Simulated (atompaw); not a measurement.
## Pseudopotential generation, with input and output: Lr

Lawrencium (Lr, Z = 103), core [Xe] 4f14 5d10 6s2, reference valence 5f14 6p6 6d1 7s1 7p1, valence charge 23. Level asked for: PAW (atompaw) potential, LDA (PW92), scalar-relativistic, made with atompaw 4.2.0.5.

### The input
```
Lr 103
LDA-PW scalarrelativistic loggrid 2001 logderivrange -4 5 226
7 7 6 5 0 0
7 0 1
7 1 1
6 2 1
0 0 0
c
c
c
c
c
c
v
c
c
c
c
v
v
c
c
c
v
c
v
3
2.75 2.20 1.85 2.40
y
4.5
n
n
y
0.55
n
y
-0.35
n
custom polynom2 7 10 vanderbiltortho besselshape
4 -0.5 troulliermartins
2.75
2.75
2.35
2.30
2.15
2.75
1.55
1.55
```

The lines that ask for output files, and the closing END, are left off the end of the input.

Hardware: 1 CPU thread, shared host.

Run as:
```bash
atompaw < Lr.input > Lr.log
```

### The program's output
```
 Completed calculations for Lr (AE)

 Exchange-correlation type: LDA, Perdew-Wang correlation

 Radial integration grid is logarithmic
 r0 =   6.7864219E-05 h =   6.9900146E-03   n =      2001 rmax =   8.0000000E+01

 Scalar relativistic calculation

 AEatom converged in  34 iterations
   nz     = 103.00
   delta  =       8.519916138900E-14

 All Electron Orbital energies:
  n  l      occupancy      energy
  1  0      2.0000000E+00 -1.1336448E+04
  2  0      2.0000000E+00 -2.2182397E+03
  3  0      2.0000000E+00 -5.7941188E+02
  4  0      2.0000000E+00 -1.5694478E+02
  5  0      2.0000000E+00 -3.6877795E+01
  6  0      2.0000000E+00 -5.3726043E+00
  7  0      1.0000000E+00 -4.8159117E-01
  2  1      6.0000000E+00 -1.7510135E+03
  3  1      6.0000000E+00 -4.5315031E+02
  4  1      6.0000000E+00 -1.1599081E+02
  5  1      6.0000000E+00 -2.3592288E+01
  6  1      6.0000000E+00 -2.3373706E+00
  7  1      1.0000000E+00 -1.4284343E-01
  3  2      1.0000000E+01 -3.6372115E+02
  4  2      1.0000000E+01 -8.1930973E+01
  5  2      1.0000000E+01 -1.1739969E+01
  6  2      1.0000000E+00 -2.0680244E-01
  4  3      1.4000000E+01 -4.8131413E+01
  5  3      1.4000000E+01 -1.0003192E+00

 Total energy
   Total                    :   -75062.03489128070942

 ---
 Completed calculations for Lr (SC)

 Exchange-correlation type: LDA, Perdew-Wang correlation

 Radial integration grid is logarithmic
 r0 =   6.7864219E-05 h =   6.9900146E-03   n =      2001 rmax =   8.0000000E+01

 Scalar relativistic calculation

 SCatom converged in   4 iterations
   nz     = 103.00
   delta  =       1.766390112230E-14

 Valence Electron Orbital energies:
  n  l      occupancy      energy
   7  0      1.0000000E+00 -4.8159117E-01
   6  1      6.0000000E+00 -2.3373706E+00
   7  1      1.0000000E+00 -1.4284343E-01
   6  2      1.0000000E+00 -2.0680244E-01
   5  3      1.4000000E+01 -1.0003192E+00

 Total energy
   Total                    :   -75062.03489128281944
   Valence                  :    -1452.31976601561291

 PAW parameters:
       lmax =            3
         rc =    2.7533430267131855
        irc =         1519
   rc_shape =    2.2014784890466932
    rc_vloc =    1.8614638516047259
    rc_core =    2.4109046296309753
   Vloc: Norm-conserving Troullier-Martins with l= 4;e=  -5.0000E-01
   Projector type: improved polynomial pseudization + Vanderbilt ortho.
   Bessel compensation charge shape zeroed at   2.2015E+00

 Number of basis functions     8
 No.   n  nodes  l      Energy         Cp coeff         Occ
  1    7    6    0   -0.4815912E+00  0.4248925E+01  0.1000000E+01
  2  999    7    0    0.4500000E+01  0.3316325E+00  0.0000000E+00
  3    6    4    1   -0.2337371E+01  0.3711359E+01  0.6000000E+01
  4    7    5    1   -0.1428434E+00  0.6095326E+02  0.1000000E+01
  5    6    3    2   -0.2068024E+00  0.2432077E+01  0.1000000E+01
  6  999    4    2    0.5500000E+00 -0.2358415E+00  0.0000000E+00
  7    5    1    3   -0.1000319E+01 -0.2582420E+02  0.1400000E+02
  8  999    2    3   -0.3500000E+00 -0.1009664E+03  0.0000000E+00

 Eigenvalues of overlap operator (in the basis of projectors):
    1       -2.08245375E+00
    2        7.52356962E-01
    3        5.86627111E+00
    4        6.61133955E+00
    5        6.93771154E+00
    6        5.39394042E+02
    7        7.72770765E+02
    8        8.68516749E+04

The overlap operator has at least one negative eigenvalue!
It might be not positive definite...
Program is stopping.
This probably means that your projectors are too similar
or that your PAW basis is incomplete.
Advice: try to change your input parameters (f.i. : reference energies).
```

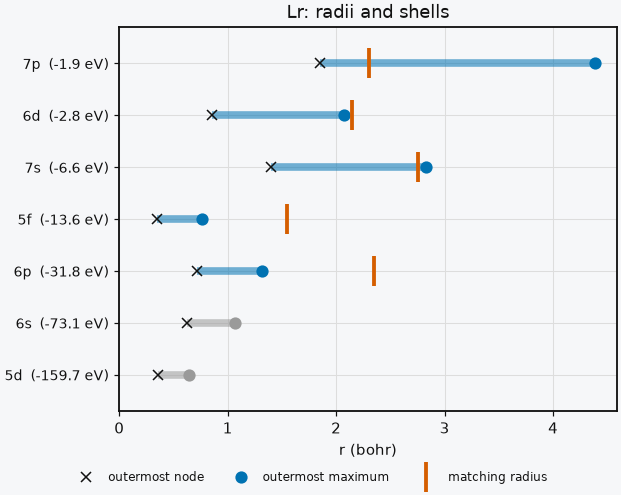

**Figure 1.** Outer shells of the all-electron reference atom: each bar runs from the outermost node (or the nucleus) to the outermost maximum of u(r); the tick is the radius chosen for the pseudo-wave. Shells without a tick have no pseudo-wave of their own. Levels, nodes and maxima are from ld1.x, scalar-relativistic.

- Radii against the shells: 6p: 2.35 bohr, outside the maximum; 5f: 1.55 bohr, outside the maximum; 7s: 2.75 bohr, between node and maximum; 6d: 2.15 bohr, outside the maximum; 7p: 2.30 bohr, between node and maximum.

### Outcome

```
 quantity                value
  outcome  ended with an error
wall time                 20 s
```

### What went wrong

The generator stopped with the message “atompaw: The overlap operator has at least one negative eigenvalue!”. In words: the overlap operator built from these waves and projectors is not positive definite.
